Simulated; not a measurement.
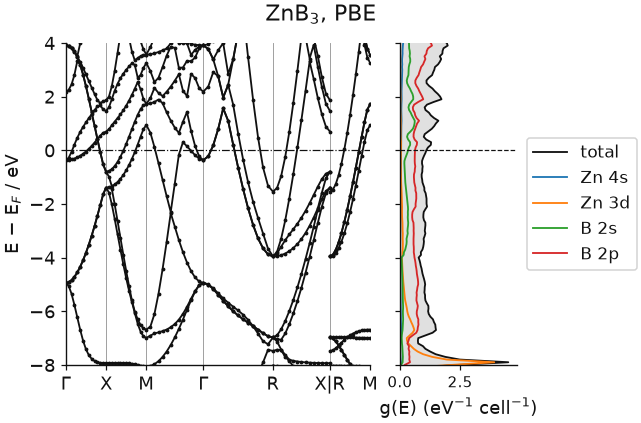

Write a caption that states what the plot shows.

Band structure and density of states of ZnB3, space group Pm-3m, 4 atoms in the cell. Computed with an electronic-structure code: DFT PBE, scalar-relativistic, plane waves, PAW, no spin polarisation, 14×14×14 k mesh, 420 eV cutoff, Gaussian smearing of 0.1 eV. Energies are counted from the Fermi level. The partial curves are projected on Löwdin-orthogonalised atomic shells.

A metal: 4 bands cross the Fermi level along this path. Bands cross the Fermi level on every line of the path. At X the nearest levels lie 0.80 eV below and 0.70 eV above the Fermi level. The density of states at the Fermi level is about 1.1 per eV and cell (mean within 0.25 eV), or 0.28 per atom.

The structure is an invented one, so it need not be a known or stable phase.

Time and hardware: the PBE single point behind this (4 atoms in its input) took 25 s of wall time on one thread of Arm Neoverse V2, with a peak memory of 0.35 GiB. The host was shared with other jobs. The program was a development build.
